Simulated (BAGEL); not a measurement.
# CH3NSe (SMILES NC=[Se]), step by step

We compute energy and gradient (RI-MP2/def2-SV(P)), then energy and forces (RI-MP2/def2-SVP), then energy and forces (RI-MP2/def2-SVPD), then energy and gradient (RI-MP2/def2-TZVP), then energy and forces (RI-MP2/def2-TZVPP), then energy and gradient (RI-MP2/def2-TZVPPD) of CH3NSe. 

The calculation is run with BAGEL 1.2.2.

**1. The structure to begin with**

CH3NSe: 6 atoms, total charge 0, spin state singlet. As SMILES, `NC=[Se]`. Geometry: a GFN2-xTB relaxation, a rough one for these elements and not checked as a minimum. This is one conformer, not always the lowest.

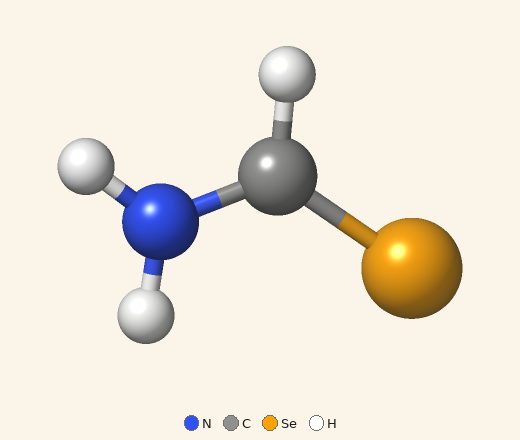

The structure, seen from a chosen angle (nitrogen blue, carbon grey, selenium orange, hydrogen white).

**2. Energy and gradient at RI-MP2/def2-SV(P) (density fitting with tzvpp-jkfit, property dipole) (run 1)**

calc.json reads:

```json
{ "bagel": [

{
  "title": "molecule",
  "basis": "def2-sv_p_.json",
  "df_basis": "tzvpp-jkfit",
  "angstrom": "true",
  "geometry": [
    { "atom": "N", "xyz": [      -0.203500,      -0.413550,       0.583590 ] },
    { "atom": "C", "xyz": [       0.012270,       0.359800,      -0.478120 ] },
    { "atom": "Se", "xyz": [       1.608580,       0.697240,      -1.163460 ] },
    { "atom": "H", "xyz": [      -1.126380,      -0.591710,       0.943480 ] },
    { "atom": "H", "xyz": [       0.587300,      -0.844850,       1.037430 ] },
    { "atom": "H", "xyz": [      -0.878280,       0.793070,      -0.922920 ] }
  ]
},

{
  "title": "force",
  "method": [
    {
      "title": "mp2",
      "charge": 0,
      "ncore": 11
    }
  ]
}

]}
```

The basis set def2-SV(P) is read from a file made from the Basis Set Exchange's data (not shown).

Command:

```console
$ BAGEL_NUM_THREADS=1 BAGEL calc.json > calc.out
```

The program printed:

```text
* using 1 threads per process

  ===============================================================
  ===============================================================

  *** Geometry ***

  { "atom" : "N", "xyz" : [     -0.384559,     -0.781496,      1.102825 ] },
  { "atom" : "C", "xyz" : [      0.023187,      0.679923,     -0.903516 ] },
  { "atom" : "Se", "xyz" : [      3.039776,      1.317593,     -2.198621 ] },
  { "atom" : "H", "xyz" : [     -2.128550,     -1.118170,      1.782919 ] },
  { "atom" : "H", "xyz" : [      1.109836,     -1.596535,      1.960459 ] },
  { "atom" : "H", "xyz" : [     -1.659709,      1.498685,     -1.744066 ] },

  Number of auxiliary basis functions:      472

[... 23 lines left out ...]
    * SCF iteration converged.
[... 1 line left out ...]
    * Permanent dipole moment:
[... 6 lines left out ...]
      MP2 correlation energy:   -0.5156112053
[... 1 line left out ...]
    * Permanent dipole moment: MP2 unrelaxed
[... 10 lines left out ...]
    * Permanent dipole moment: MP2 relaxed
           (    1.290716,     0.666398,    -1.066534) a.u.

  * Nuclear energy gradient

    o Atom   0
        x          0.0041270573
        y          0.0017518182
        z         -0.0029653239
    o Atom   1
        x         -0.0112004030
        y         -0.0016801795
        z          0.0039565729
    o Atom   2
        x         -0.0058590697
        y         -0.0024444090
        z          0.0040281545
    o Atom   3
        x          0.0089493284
        y          0.0012404247
        z         -0.0030147638
    o Atom   4
        x         -0.0070698915
        y          0.0043139094
        z         -0.0046395086
    o Atom   5
        x          0.0110529777
        y         -0.0031815635
        z          0.0026348686

    * METHOD: FORCE                                2.90

  ===============================================================
```

Wall time 3.3 s (1 thread of Arm Neoverse V1, shared host); peak memory 0.17 GiB.

**3. Energy and gradient at RI-MP2/def2-SVP (density fitting with tzvpp-jkfit, property dipole) (run 2)**

job.json reads:

```json
{ "bagel" : [

{
  "title" : "molecule",
  "basis" : "svp",
  "df_basis" : "tzvpp-jkfit",
  "angstrom" : true,
  "geometry" : [
    { "atom" : "N", "xyz" : [   -0.203500,   -0.413550,    0.583590 ] },
    { "atom" : "C", "xyz" : [    0.012270,    0.359800,   -0.478120 ] },
    { "atom" : "Se", "xyz" : [    1.608580,    0.697240,   -1.163460 ] },
    { "atom" : "H", "xyz" : [   -1.126380,   -0.591710,    0.943480 ] },
    { "atom" : "H", "xyz" : [    0.587300,   -0.844850,    1.037430 ] },
    { "atom" : "H", "xyz" : [   -0.878280,    0.793070,   -0.922920 ] }
  ]
},
{
  "title" : "force",
  "method" : [
    { "title" : "mp2", "ncore" : 11 }
  ]
}

]}
```

Command:

```console
$ BAGEL_NUM_THREADS=1 BAGEL job.json > job.out
```

The program printed:

```text
* using 1 threads per process

  ===============================================================
  ===============================================================

  *** Geometry ***

  { "atom" : "N", "xyz" : [     -0.384559,     -0.781496,      1.102825 ] },
  { "atom" : "C", "xyz" : [      0.023187,      0.679923,     -0.903516 ] },
  { "atom" : "Se", "xyz" : [      3.039776,      1.317593,     -2.198621 ] },
  { "atom" : "H", "xyz" : [     -2.128550,     -1.118170,      1.782919 ] },
  { "atom" : "H", "xyz" : [      1.109836,     -1.596535,      1.960459 ] },
  { "atom" : "H", "xyz" : [     -1.659709,      1.498685,     -1.744066 ] },

  Number of auxiliary basis functions:      472

[... 23 lines left out ...]
    * SCF iteration converged.
[... 1 line left out ...]
    * Permanent dipole moment:
[... 6 lines left out ...]
      MP2 correlation energy:   -0.5344734729
[... 1 line left out ...]
    * Permanent dipole moment: MP2 unrelaxed
[... 10 lines left out ...]
    * Permanent dipole moment: MP2 relaxed
           (    1.256714,     0.655194,    -1.047283) a.u.

  * Nuclear energy gradient

    o Atom   0
        x          0.0046367869
        y          0.0031498143
        z         -0.0048671052
    o Atom   1
        x         -0.0106044092
        y         -0.0019265731
        z          0.0041967712
    o Atom   2
        x         -0.0047271791
        y         -0.0021580246
        z          0.0034818770
    o Atom   3
        x          0.0054649363
        y          0.0004881846
        z         -0.0015385889
    o Atom   4
        x         -0.0041278562
        y          0.0025411019
        z         -0.0027160200
    o Atom   5
        x          0.0093577205
        y         -0.0020945029
        z          0.0014430658

    * METHOD: FORCE                                3.31

  ===============================================================
```

Wall time 3.9 s (1 thread of Arm Neoverse V1, shared host); peak memory 0.19 GiB.

Runs 3 to 5 aren't shown in full; the table further down has their settings and results.

**4. Energy and gradient at RI-MP2/def2-TZVPPD (density fitting with tzvpp-jkfit, property dipole) (run 6)**

input.json reads:

```json
{ "bagel" : [

{
  "title" : "molecule",
  "basis" : "def2-tzvppd.json",
  "df_basis" : "tzvpp-jkfit",
  "angstrom" : true,
  "geometry" : [
    { "atom" : "N", "xyz" : [   -0.203500,   -0.413550,    0.583590 ] },
    { "atom" : "C", "xyz" : [    0.012270,    0.359800,   -0.478120 ] },
    { "atom" : "Se", "xyz" : [    1.608580,    0.697240,   -1.163460 ] },
    { "atom" : "H", "xyz" : [   -1.126380,   -0.591710,    0.943480 ] },
    { "atom" : "H", "xyz" : [    0.587300,   -0.844850,    1.037430 ] },
    { "atom" : "H", "xyz" : [   -0.878280,    0.793070,   -0.922920 ] }
  ]
},
{
  "title" : "force",
  "method" : [
    { "title" : "mp2", "ncore" : 11 }
  ]
}

]}
```

The basis set def2-TZVPPD is read from a file made from the Basis Set Exchange's data (not shown).

Command:

```console
$ BAGEL_NUM_THREADS=1 BAGEL input.json > input.out
```

The program printed:

```text
* using 1 threads per process

  ===============================================================
  ===============================================================

  *** Geometry ***

  { "atom" : "N", "xyz" : [     -0.384559,     -0.781496,      1.102825 ] },
  { "atom" : "C", "xyz" : [      0.023187,      0.679923,     -0.903516 ] },
  { "atom" : "Se", "xyz" : [      3.039776,      1.317593,     -2.198621 ] },
  { "atom" : "H", "xyz" : [     -2.128550,     -1.118170,      1.782919 ] },
  { "atom" : "H", "xyz" : [      1.109836,     -1.596535,      1.960459 ] },
  { "atom" : "H", "xyz" : [     -1.659709,      1.498685,     -1.744066 ] },

  Number of auxiliary basis functions:      472

[... 23 lines left out ...]
    * SCF iteration converged.
[... 1 line left out ...]
    * Permanent dipole moment:
[... 6 lines left out ...]
      MP2 correlation energy:   -0.6430597681
[... 1 line left out ...]
    * Permanent dipole moment: MP2 unrelaxed
[... 10 lines left out ...]
    * Permanent dipole moment: MP2 relaxed
           (    1.234781,     0.631235,    -1.012793) a.u.

  * Nuclear energy gradient

    o Atom   0
        x          0.0039051537
        y          0.0054429223
        z         -0.0076974524
    o Atom   1
        x         -0.0044086091
        y         -0.0044456920
        z          0.0066321896
    o Atom   2
        x         -0.0013387615
        y         -0.0011511383
        z          0.0016402004
    o Atom   3
        x         -0.0005765265
        y         -0.0009195168
        z          0.0011366971
    o Atom   4
        x          0.0009706830
        y         -0.0003713653
        z          0.0003834395
    o Atom   5
        x          0.0014480595
        y          0.0014447902
        z         -0.0020950739

    * METHOD: FORCE                               12.01

  ===============================================================
```

Wall time 13 s (1 thread of Arm Neoverse V1, shared host); peak memory 0.59 GiB.

**5. The series**

| run | level | energy (Eh) | dipole moment (D) | correlation energy (mEh) | largest force (eV/Å) | wall time |
| --- | --- | --- | --- | --- | --- | --- |
| 1 | RI-MP2/def2-SV(P) (density fitting with tzvpp-jkfit, property dipole) | -2494.026877 | 4.58 | -515.6 | 0.617 | 3.3 s |
| 2 | RI-MP2/def2-SVP (density fitting with tzvpp-jkfit, property dipole) | -2494.060949 | 4.48 | -534.5 | 0.595 | 3.9 s |
| 3 | RI-MP2/def2-SVPD (density fitting with tzvpp-jkfit, property dipole) | -2494.093605 | 4.45 | -556.7 | 0.521 | 5.7 s |
| 4 | RI-MP2/def2-TZVP (density fitting with tzvpp-jkfit, property dipole) | -2494.563615 | 4.49 | -630.9 | 0.414 | 7.8 s |
| 5 | RI-MP2/def2-TZVPP (density fitting with tzvpp-jkfit, property dipole) | -2494.574281 | 4.43 | -639.4 | 0.541 | 9.9 s |
| 6 | RI-MP2/def2-TZVPPD (density fitting with tzvpp-jkfit, property dipole) | -2494.579315 | 4.36 | -643.1 | 0.525 | 13 s |

Convergence of the total energy of singlet CH3NSe with the basis set, against the last point:

| basis set | from the last (mEh) | wall time |
| --- | --- | --- |
| def2-SV(P) | +552.438 | 3.3 s |
| def2-SVP | +518.366 | 3.9 s |
| def2-SVPD | +485.710 | 5.7 s |
| def2-TZVP | +15.700 | 7.8 s |
| def2-TZVPP | +5.034 | 9.9 s |
| def2-TZVPPD | +0.000 | 13 s |

Convergence of the dipole moment (of the density that the program reports) of singlet CH3NSe with the basis set, against the last point:

| basis set | from the last (D) | wall time |
| --- | --- | --- |
| def2-SV(P) | +0.2157 | 3.3 s |
| def2-SVP | +0.1143 | 3.9 s |
| def2-SVPD | +0.0829 | 5.7 s |
| def2-TZVP | +0.1302 | 7.8 s |
| def2-TZVPP | +0.0636 | 9.9 s |
| def2-TZVPPD | +0.0000 | 13 s |

**6. Outcome**

| quantity | value |
| --- | --- |
| run 6, RI-MP2/def2-TZVPPD: total energy | -2494.57932 Eh |
| run 6, RI-MP2/def2-TZVPPD: dipole moment (of the density that the program reports) | 4.36 D |
| run 6, RI-MP2/def2-TZVPPD: correlation energy (11 core orbitals frozen) | -643.1 mEh |
| run 6, RI-MP2/def2-TZVPPD: largest force on an atom | 0.525 eV/Å |

The dipole moment (its size) runs from 4.36 D (RI-MP2/def2-TZVPPD) to 4.58 D (RI-MP2/def2-SV(P)). All runs together took 44 s, the longest 13 s.
